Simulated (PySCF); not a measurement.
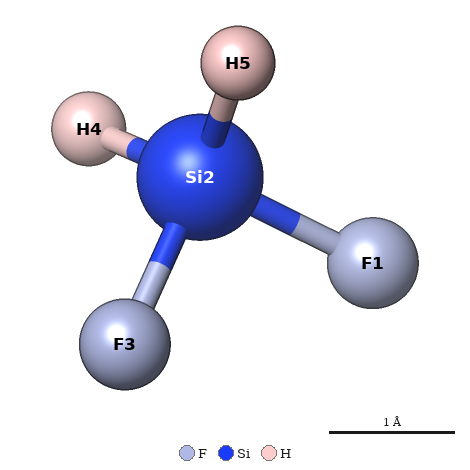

Orthographic view with a scale bar. Geometry: a frame of a GFN2-xTB molecular-dynamics simulation, not a minimum.

Give an XYZ file in the frame of the picture: x to the right, y up, z towards the viewer, origin at the mean of the atomic positions.

```xyz
5
F2H2Si
F    1.34  -0.54  -0.47
Si  -0.04   0.14  -0.06
F   -0.64  -1.19   0.59
H   -0.93   0.53  -1.12
H    0.26   1.06   1.05
```

The PBE0/pcSseg-1 NMR shielding run behind this (5 atoms in its input) needed 4 s of wall time on one thread of AMD EPYC 7R43, with a peak memory of 0.31 GiB. The host was shared, so the time is rough.
